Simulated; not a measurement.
## Geometry relaxation, with input and output: CH5BFN

- system: CH5BFN, SMILES BNCF
- method: RKS PBE-D4/6-31G*

It belongs to a series of runs on one base structure; here: end point B relaxed. Figures and captions count atoms from 1; the log counts them from 0 in places.

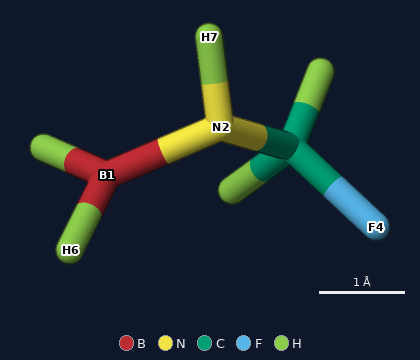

Figure 1. The input geometry (stick view, seen at a tilt; atoms are numbered from 1 in the order of the input).

Input
```yaml
crystal:
  periodic: [false, false, false]
  atoms:
    - { symbol: B, position_ang: [-0.4093, 1.0481, -0.6972] }
    - { symbol: "N", position_ang: [0.3401, 0.5072, 0.4541] }
    - { symbol: C, position_ang: [0.0429, -0.9206, 0.5812] }
    - { symbol: F, position_ang: [-0.7235, -1.13168, 1.7509] }
    - { symbol: H, position_ang: [-0.2883, 0.6895, -1.8279] }
    - { symbol: H, position_ang: [-1.2256, 1.9847, -0.5147] }
    - { symbol: H, position_ang: [1.3842, 0.6345, 0.2322] }
    - { symbol: H, position_ang: [0.90258, -1.5041, 0.51055] }
    - { symbol: H, position_ang: [-0.6433, -1.19028, -0.32531] }
basis:
  gaussian: { orbitals: "6-31G*" }
hamiltonian:
  xc: pbe
  dispersion: d4
relax:
  f_tol: 0.015
  max_steps: 40
output:
  orbitals: {}
```

Run on 1 thread of Arm Neoverse V1, 24 GiB of memory available, shared host.

Command:
```bash
dft run input.yaml --threads 1 --pin off --max-ram 2048MiB --backend cpu --events-out ev --progress --plain --runs-dir out
```

Output
```
The last accepted step is kept in [file] (removed where the run ends without a failure and the disk answers)
Engine: dft, aarch64-unknown-linux-gnu
Functional definition: PBE
  parameter kappa = 0.804
  parameter beta = 0.06672455060314922
  exchange = pbe_x(kappa = kappa, mu = beta*pi^2/3)
  correlation = pbe_c(beta = beta)
840 factors; their error is unknown
mean field evaluation 1: about -5987.6337 eV, gradient 5.1e1 eV
mean field evaluation 2: about -5948.2236 eV, gradient 1.1e2 eV
mean field evaluation 4: about -5992.8588 eV, gradient 8.5e0 eV
mean field evaluation 8: about -5993.0183 eV, gradient 1.4e-1 eV
mean field evaluation 16: about -5992.9508 eV, gradient 2.0e-4 eV
mean field -5992.95081161 eV, -220.2368801587 hartree, gradient 2.3e-5 eV, S^2 0.000000; 0 other end points of the search recorded, 0 dependent functions left out
the calculation of the forces begins
reference -5992.95083323 eV, -220.2368809533 hartree; 16, 16 occupied and 54, 54 virtual orbitals, 840 factors
relax step   1: F+E_penalty+E_count = -5993.06889746 eV  Δ(F+E_penalty+E_count) = +0.000e0 eV  max|allowed force component| = 3.545e0 eV/Å  Δτ_max = 0.0000 Å  (27 SCF iters, accepted)
these checks for a lower state are left out or cut short: starts, cluster_reference, orbital_swaps, neighbouring_geometries, increment
840 factors; their error is unknown
mean field -5993.21704834 eV, -220.2466641780 hartree, gradient 9.3e-6 eV, S^2 0.000000; 0 other end points of the search recorded, 0 dependent functions left out
[... from here on the field's lines of each further geometry are left out, up to the last ...]
relax step   2: F+E_penalty+E_count = -5993.33477351 eV  Δ(F+E_penalty+E_count) = -2.659e-1 eV  max|allowed force component| = 8.713e-1 eV/Å  Δτ_max = 0.0933 Å  (28 SCF iters, accepted)
relax step   3: F+E_penalty+E_count = -5993.41425096 eV  Δ(F+E_penalty+E_count) = -7.948e-2 eV  max|allowed force component| = 5.170e-1 eV/Å  Δτ_max = 0.1147 Å  (28 SCF iters, accepted)
relax step   4: F+E_penalty+E_count = -5993.58493242 eV  Δ(F+E_penalty+E_count) = -1.707e-1 eV  max|allowed force component| = 1.738e0 eV/Å  Δτ_max = 0.1993 Å  (36 SCF iters, accepted)
relax step   5: F+E_penalty+E_count = -5993.91412828 eV  Δ(F+E_penalty+E_count) = -3.292e-1 eV  max|allowed force component| = 1.912e0 eV/Å  Δτ_max = 0.1938 Å  (35 SCF iters, accepted)
relax step   6: F+E_penalty+E_count = -5994.32208513 eV  Δ(F+E_penalty+E_count) = -4.080e-1 eV  max|allowed force component| = 1.839e0 eV/Å  Δτ_max = 0.1945 Å  (26 SCF iters, accepted)
relax step   7: F+E_penalty+E_count = -5994.68268770 eV  Δ(F+E_penalty+E_count) = -3.606e-1 eV  max|allowed force component| = 1.254e0 eV/Å  Δτ_max = 0.1997 Å  (27 SCF iters, accepted)
relax step   8: F+E_penalty+E_count = -5994.91588235 eV  Δ(F+E_penalty+E_count) = -2.332e-1 eV  max|allowed force component| = 6.571e-1 eV/Å  Δτ_max = 0.2000 Å  (28 SCF iters, accepted)
relax step   9: F+E_penalty+E_count = -5994.94365720 eV  Δ(F+E_penalty+E_count) = -2.777e-2 eV  max|allowed force component| = 7.078e-1 eV/Å  Δτ_max = 0.1395 Å  (29 SCF iters, accepted)
relax step  10: F+E_penalty+E_count = -5994.97561485 eV  Δ(F+E_penalty+E_count) = -3.196e-2 eV  max|allowed force component| = 1.986e-1 eV/Å  Δτ_max = 0.0567 Å  (28 SCF iters, accepted)
relax step  11: F+E_penalty+E_count = -5994.97701061 eV  Δ(F+E_penalty+E_count) = -1.396e-3 eV  max|allowed force component| = 6.843e-2 eV/Å  Δτ_max = 0.0265 Å  (30 SCF iters, accepted)
relax step  12: F+E_penalty+E_count = -5994.97740536 eV  Δ(F+E_penalty+E_count) = -3.948e-4 eV  max|allowed force component| = 3.237e-2 eV/Å  Δτ_max = 0.0114 Å  (31 SCF iters, accepted)
the calculation of the forces begins
reference -5994.86120971 eV, -220.3070859941 hartree; 16, 16 occupied and 54, 54 virtual orbitals, 840 factors
relax step  13: F+E_penalty+E_count = -5994.97744157 eV  Δ(F+E_penalty+E_count) = -3.620e-5 eV  max|allowed force component| = 1.037e-2 eV/Å  Δτ_max = 0.0030 Å  (31 SCF iters, accepted)
840 factors; their error is unknown
mean field evaluation 128: about -5994.8612 eV, gradient 6.8e-6 eV
```

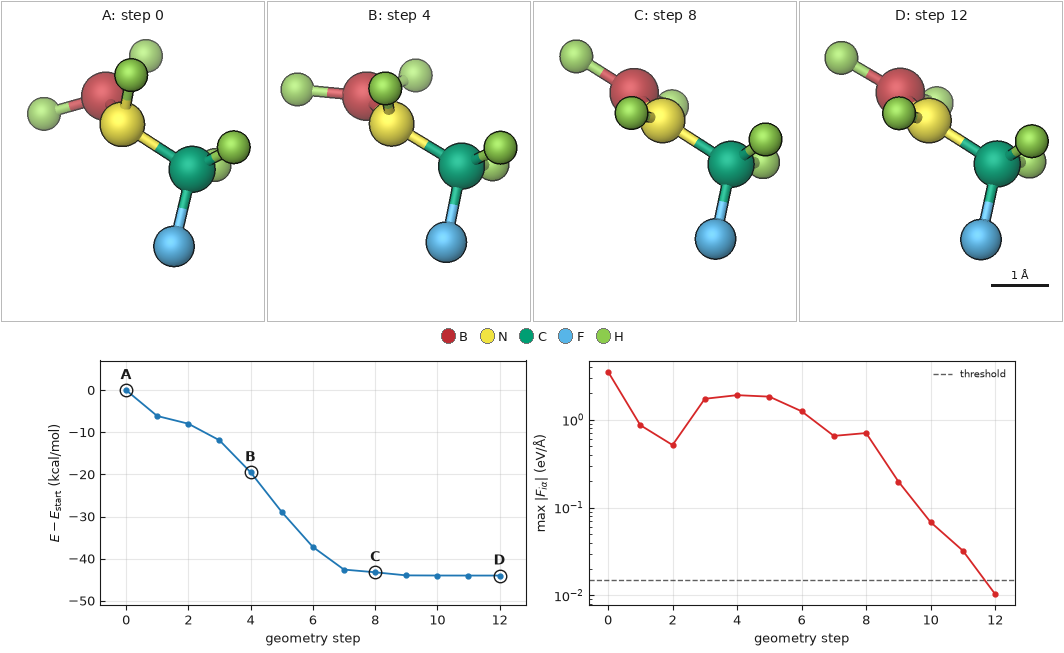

Figure 2. Frames of the relaxation (ball-and-stick view, seen at a tilt) above the curves, on which the letters mark them (the first geometry is step 0 here and step 1 in the log).

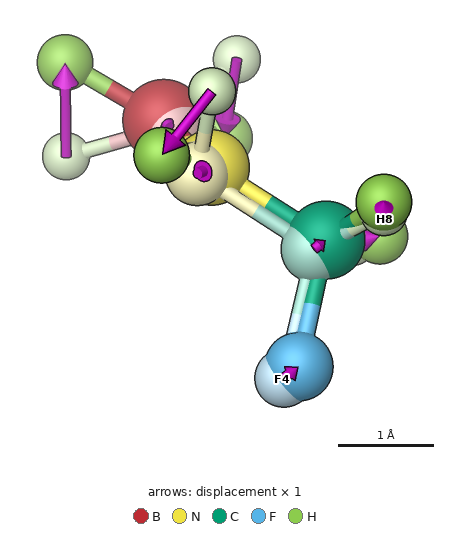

Figure 3. Start (faint) and end (solid) with the displacements as pink arrows, at true length (ball-and-stick view, seen at a tilt). The two geometries are laid on each other by the best rigid fit. The largest move after the best rigid fit is that of H6, 1.09 Å. By element the largest moves are H 1.09 Å, N 0.29 Å, F 0.20 Å, C 0.16 Å, B 0.13 Å. Among the contacts that change: B1–N2 1.476 → 1.403 Å, C3–H9 1.168 → 1.103 Å, C3–H8 1.041 → 1.106 Å, N2–H7 1.075 → 1.022 Å. Among the angles that change: B1–N2–C3 108.8° → 126.1°, B1–N2–H7 106.8° → 120.2°, F4–C3–H8 114.8° → 107.1°. After 12 geometry steps the energy has fallen by 44.0 kcal/mol. The largest force component goes from 3.5 to 0.01 eV/Å. (Atoms are counted from 1 in the order of the input.)

```
mean field -5994.86118764 eV, -220.3070851830 hartree, gradient 2.6e-5 eV, S^2 0.000000; 1 other end points of the search recorded, 0 dependent functions left out
the calculation of the forces begins
reference -5994.86120971 eV, -220.3070859941 hartree; 16, 16 occupied and 54, 54 virtual orbitals, 840 factors
Total energy: -5994.97746364 eV, -220.3113582470 hartree
Atom 0 at    -0.452760     1.137416    -0.777604 Å, force     0.004252    -0.004989    -0.001615 eV/Å
Atom 1 at     0.218530     0.411303     0.218355 Å, force    -0.005990    -0.003253     0.001824 eV/Å
Atom 2 at     0.121105    -1.002374     0.445265 Å, force     0.006188     0.010369     0.003607 eV/Å
Atom 3 at    -0.591547    -1.277873     1.613660 Å, force    -0.003800     0.001811     0.000973 eV/Å
Atom 4 at    -1.153512     0.531885    -1.550249 Å, force    -0.000563    -0.000052     0.002074 eV/Å
Atom 5 at    -0.289953     2.329275    -0.834676 Å, force    -0.000028     0.004264     0.001895 eV/Å
Atom 6 at     0.807459     0.895491     0.899461 Å, force    -0.001457     0.002855    -0.001844 eV/Å
Atom 7 at     1.124357    -1.453374     0.562199 Å, force     0.000728    -0.006533    -0.004990 eV/Å
Atom 8 at    -0.403900    -1.454410    -0.412571 Å, force     0.000671    -0.004470    -0.001923 eV/Å
Dipole moment:     0.351217    -0.059642     0.023891 e Å
```

Trajectory as extended XYZ (Å, eV, eV/Å), 13 frames, from step=1 to step=13
```
9
Properties=species:S:1:pos:R:3:forces:R:3 step=1 energy=-5993.06890
B    -0.4093    1.0481   -0.6972   -0.9149   1.4254   0.6727
N     0.3401    0.5072    0.4541    1.8604  -0.1219  -0.5450
C     0.0429   -0.9206    0.5812   -3.5448   1.9186  -1.2658
F    -0.7235   -1.1317    1.7509    0.8301  -0.1849  -0.6754
H    -0.2883    0.6895   -1.8279    0.1938  -0.4593  -0.4117
H    -1.2256    1.9847   -0.5147    0.5452  -0.6745  -0.0547
H     1.3842    0.6345    0.2322   -1.4391  -0.2011   0.6040
H     0.9026   -1.5041    0.5105    1.8212  -1.4663   0.4585
H    -0.6433   -1.1903   -0.3253    0.6481  -0.2360   1.2175
9
Properties=species:S:1:pos:R:3:forces:R:3 step=2 energy=-5993.33477
B    -0.3919    1.1201   -0.7045   -0.7208   0.0473   0.2281
N     0.3418    0.5150    0.4274    0.6927  -0.1838  -0.5371
C     0.0155   -0.9065    0.5353   -0.8713   0.4068  -0.3810
F    -0.6919   -1.1243    1.7239    0.1832  -0.0850  -0.1857
H    -0.3126    0.6582   -1.8243    0.0798   0.0010  -0.0737
H    -1.2111    2.0078   -0.5049    0.4020  -0.0402  -0.0714
H     1.3704    0.6391    0.2829   -0.6811  -0.1298   0.3326
H     0.9174   -1.5120    0.5325    0.4740  -0.3741   0.1701
H    -0.6578   -1.2801   -0.3044    0.4415   0.3576   0.5183
9
Properties=species:S:1:pos:R:3:forces:R:3 step=3 energy=-5993.41425
B    -0.4457    1.1155   -0.7061    0.2686   0.2220  -0.0300
N     0.3227    0.5022    0.4012   -0.4347  -0.4752  -0.4713
C     0.0181   -0.9163    0.5251    0.5170  -0.0762   0.1079
F    -0.6833   -1.1431    1.7077   -0.1147  -0.0171   0.1143
H    -0.3519    0.6575   -1.8372   -0.3171  -0.1034   0.1836
H    -1.1373    2.0952   -0.5132    0.1728  -0.0320  -0.0412
H     1.3316    0.6467    0.3049    0.0062   0.1588   0.2539
H     0.9491   -1.5250    0.5732   -0.1629   0.1391  -0.0530
H    -0.6235   -1.3154   -0.2917    0.0647   0.1839  -0.0642
9
Properties=species:S:1:pos:R:3:forces:R:3 step=4 energy=-5993.58493
B    -0.4779    1.1317   -0.7182    0.5819   0.1978   0.0931
N     0.2904    0.4844    0.3722   -1.1080  -0.5762  -1.0241
C     0.0326   -0.9321    0.5042    1.7383  -0.4867   0.6705
F    -0.6863   -1.1799    1.6659   -0.3446   0.0561   0.3600
H    -0.5078    0.5819   -1.8252   -0.6007  -0.0138   0.5507
H    -0.9937    2.2307   -0.5402    0.4332  -0.2467  -0.1855
H     1.2814    0.6833    0.3945    0.3291   0.5626   0.5408
H     0.9973   -1.5319    0.6171   -0.7014   0.5744  -0.2948
H    -0.5563   -1.3505   -0.3064   -0.3278  -0.0674  -0.7107
9
Properties=species:S:1:pos:R:3:forces:R:3 step=5 energy=-5993.91413
B    -0.4952    1.1389   -0.7357    0.7225   0.3498   0.5160
N     0.2552    0.4650    0.3456   -0.3628  -0.2277  -1.5705
C     0.0519   -0.9541    0.4866    1.9124  -0.5225   0.9306
F    -0.6870   -1.2126    1.6333   -0.3531   0.0197   0.4076
H    -0.6767    0.5240   -1.7905   -0.6124   0.0844   0.6566
H    -0.8346    2.3301   -0.5887    0.5569  -0.7021  -0.2899
H     1.2323    0.7440    0.5078   -0.6258   0.4521   0.6205
H     1.0362   -1.5297    0.6350   -0.8459   0.6939  -0.3724
H    -0.5023   -1.3884   -0.3296   -0.3918  -0.1475  -0.8986
9
Properties=species:S:1:pos:R:3:forces:R:3 step=6 energy=-5994.32208
B    -0.4791    1.1429   -0.7564    0.3710  -0.0022   0.6017
N     0.2306    0.4422    0.3167    1.0253   0.5917  -1.3796
C     0.0810   -0.9807    0.4771    0.7200  -0.1449   0.4772
F    -0.6879   -1.2318    1.6150   -0.0282  -0.1006   0.1826
H    -0.8580    0.4753   -1.7393   -0.2396   0.3969   0.8590
H    -0.6758    2.3744   -0.6449    0.5264  -0.8788  -0.3208
H     1.1710    0.8230    0.6419   -1.8393  -0.2173   0.1409
H     1.0609   -1.5170    0.6203   -0.4335   0.3942  -0.1338
H    -0.4629   -1.4110   -0.3664   -0.1022  -0.0389  -0.4272
9
Properties=species:S:1:pos:R:3:forces:R:3 step=7 energy=-5994.68269
B    -0.4639    1.1502   -0.7798    0.0990  -0.1512   0.5456
N     0.2237    0.4355    0.2665    0.4850   0.2874  -0.5110
C     0.0931   -0.9908    0.4840    0.1562  -0.0844   0.0303
F    -0.6762   -1.3338    1.6164    0.2415   0.5051  -0.2604
H    -1.0168    0.4811   -1.6615    0.0043   0.4110   0.6147
H    -0.4923    2.3889   -0.7224    0.3077  -0.7519  -0.2797
H     1.0563    0.8888    0.7187   -1.2537  -0.3585   0.0529
H     1.0770   -1.4794    0.6277   -0.0187   0.1538  -0.0516
H    -0.4211   -1.4232   -0.3857   -0.0212  -0.0114  -0.1409
9
Properties=species:S:1:pos:R:3:forces:R:3 step=8 energy=-5994.91588
B    -0.4584    1.1395   -0.7860   -0.0013   0.1821   0.1936
N     0.1976    0.4287    0.2437    0.6151  -0.0810   0.0204
C     0.1128   -0.9919    0.4551   -0.2161  -0.0839   0.0615
F    -0.6100   -1.2950    1.6196    0.0736   0.1297  -0.1416
H    -1.1011    0.4918   -1.5997    0.0837   0.2578   0.3018
H    -0.3609    2.3617   -0.7963    0.0552  -0.4945  -0.1456
H     0.9090    0.8708    0.8528   -0.6571   0.0410  -0.1936
H     1.1069   -1.4607    0.5827    0.0282   0.1243  -0.0988
H    -0.4162   -1.4277   -0.4082    0.0186  -0.0755   0.0024
9
Properties=species:S:1:pos:R:3:forces:R:3 step=9 energy=-5994.94366
B    -0.4384    1.1381   -0.7641    0.1728  -0.2142   0.2087
N     0.2365    0.4168    0.2445   -0.7078   0.3556  -0.6765
C     0.0986   -1.0020    0.4344    0.6036   0.2512   0.1265
F    -0.5887   -1.2885    1.6041   -0.1828  -0.0993   0.1371
H    -1.1302    0.4874   -1.4994   -0.1081   0.0374  -0.1551
H    -0.2872    2.3273   -0.8755    0.0265   0.0001   0.0745
H     0.8020    0.9210    0.9269    0.1507  -0.2249   0.1484
H     1.1090   -1.4318    0.5235    0.0920  -0.3051   0.0753
H    -0.4217   -1.4510   -0.4306   -0.0468   0.1992   0.0610
9
Properties=species:S:1:pos:R:3:forces:R:3 step=10 energy=-5994.97562
B    -0.4538    1.1402   -0.7776    0.0091  -0.0158  -0.0262
N     0.2170    0.4150    0.2167    0.0725  -0.0715   0.1986
C     0.1196   -0.9998    0.4429    0.0176   0.0287  -0.0140
F    -0.5931   -1.2788    1.6107    0.0181   0.0115  -0.0175
H    -1.1578    0.5208   -1.5361   -0.0073   0.0470  -0.0343
H    -0.2796    2.3297   -0.8446   -0.0335   0.0066  -0.0034
H     0.8033    0.8876    0.9109   -0.0374   0.0366  -0.1007
H     1.1258   -1.4453    0.5565   -0.0127  -0.0245   0.0200
H    -0.4017   -1.4522   -0.4156   -0.0265  -0.0185  -0.0226
9
Properties=species:S:1:pos:R:3:forces:R:3 step=11 energy=-5994.97701
B    -0.4531    1.1349   -0.7788    0.0241   0.0558   0.0274
N     0.2174    0.4126    0.2211   -0.0367  -0.0684  -0.0461
C     0.1210   -1.0021    0.4462    0.0083   0.0063   0.0161
F    -0.5903   -1.2792    1.6157    0.0076   0.0033  -0.0167
H    -1.1559    0.5383   -1.5558    0.0085  -0.0395   0.0187
H    -0.2894    2.3265   -0.8353    0.0048   0.0166   0.0004
H     0.8085    0.8957    0.9013   -0.0153   0.0106  -0.0129
H     1.1247   -1.4529    0.5607    0.0023  -0.0026   0.0058
H    -0.4033   -1.4564   -0.4114   -0.0034   0.0179   0.0073
9
Properties=species:S:1:pos:R:3:forces:R:3 step=12 energy=-5994.97740
B    -0.4519    1.1369   -0.7775    0.0037  -0.0032   0.0080
N     0.2183    0.4122    0.2206   -0.0052   0.0158  -0.0144
C     0.1212   -1.0011    0.4453    0.0020  -0.0324   0.0056
F    -0.5913   -1.2793    1.6135    0.0046   0.0065  -0.0020
H    -1.1527    0.5299   -1.5487   -0.0003  -0.0026  -0.0021
H    -0.2902    2.3287   -0.8375    0.0034   0.0041   0.0056
H     0.8072    0.8966    0.9015    0.0001   0.0031  -0.0003
H     1.1240   -1.4550    0.5597   -0.0091   0.0107   0.0004
H    -0.4047   -1.4515   -0.4129    0.0008  -0.0021  -0.0009
9
Properties=species:S:1:pos:R:3:forces:R:3 step=13 energy=-5994.97744
B    -0.4528    1.1374   -0.7776    0.0043  -0.0050  -0.0016
N     0.2185    0.4113    0.2184   -0.0060  -0.0033   0.0018
C     0.1211   -1.0024    0.4453    0.0062   0.0104   0.0036
F    -0.5915   -1.2779    1.6137   -0.0038   0.0018   0.0010
H    -1.1535    0.5319   -1.5502   -0.0006  -0.0001   0.0021
H    -0.2900    2.3293   -0.8347    0.0000   0.0043   0.0019
H     0.8075    0.8955    0.8995   -0.0015   0.0029  -0.0018
H     1.1244   -1.4534    0.5622    0.0007  -0.0065  -0.0050
H    -0.4039   -1.4544   -0.4126    0.0007  -0.0045  -0.0019
```

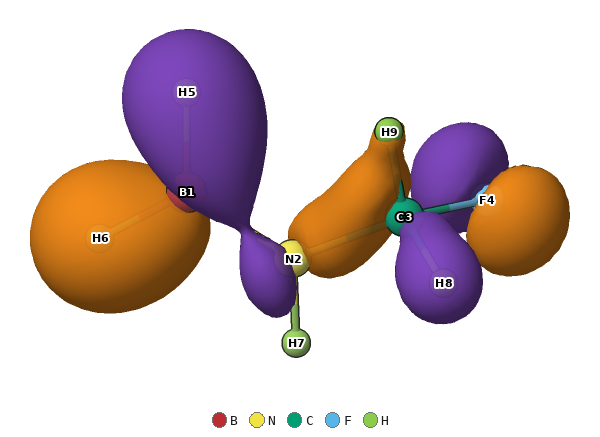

Figure 4. The HOMO−1 at ±0.15 Å⁻³ᐟ² (orange and purple are the two phases), seen at an oblique angle. Its weight (Hirshfeld) is mainly on F4 (25 %), B1 (25 %), H6 (20 %) and H5 (15 %). Its energy is −7.50 eV.

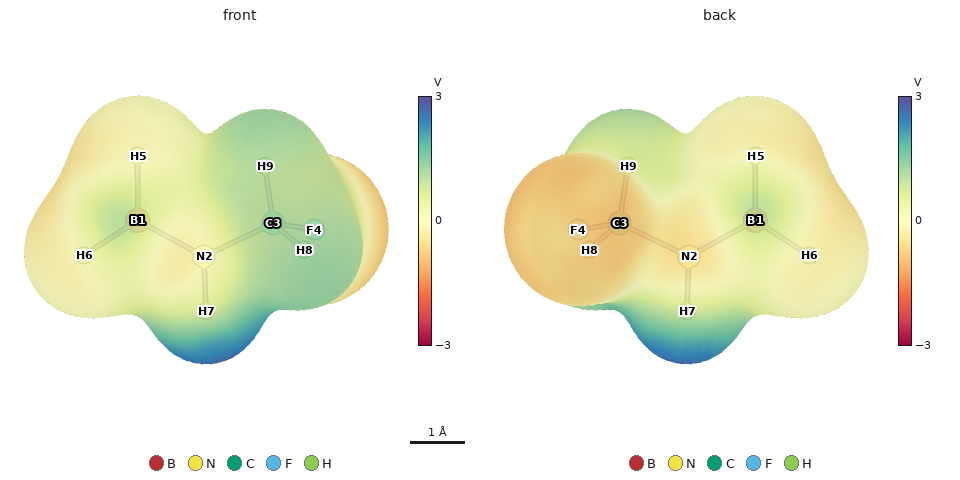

Figure 5. The molecular electrostatic potential painted on the density surface at 0.004 e/bohr³, seen face on and from behind; red is negative and blue positive.

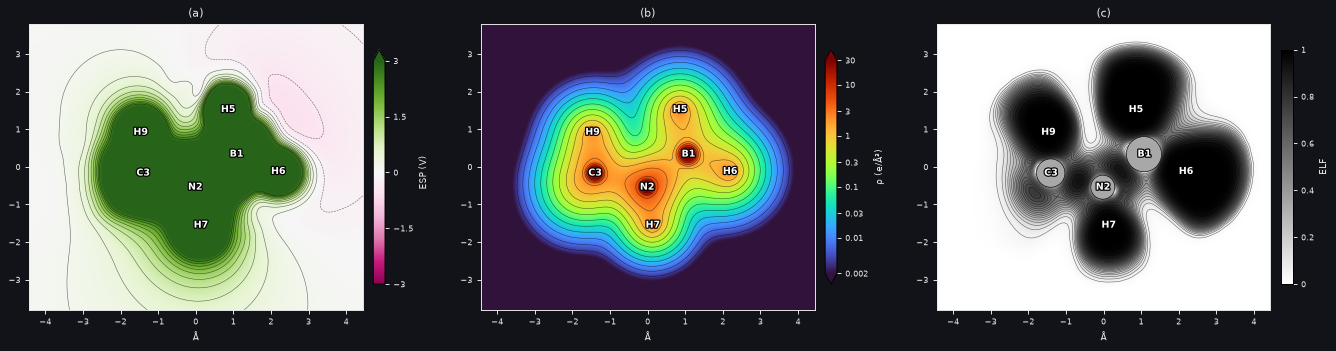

Figure 6. (a) molecular electrostatic potential; (b) electron density; (c) ELF on the plane of atoms N2, B1 and H6. Grey discs, where drawn, cover atomic cores. The plane passes through B, N, C and H nuclei. B–N (1.40 Å): ρ at the midpoint is about 1.9 e/Å³; the ELF peaks at about 0.90 between the atoms (a shared but strongly polarised pair). N–H (1.02 Å): ρ is about 2.8 e/Å³ halfway, with its minimum of 2.2 e/Å³ about 0.8 Å from N; the ELF climbs to about 1 towards the hydrogen, as it does in any bond to H (a covalent bond by its length).

Summary

```tsv
quantity	value
outcome	converged
total energy	−5994.9775 eV
mean-field energy	−5994.8612 eV
largest force (length of the vector) at the end	0.013 eV/Å
wall time	33 s
peak memory	0.15 GiB
```
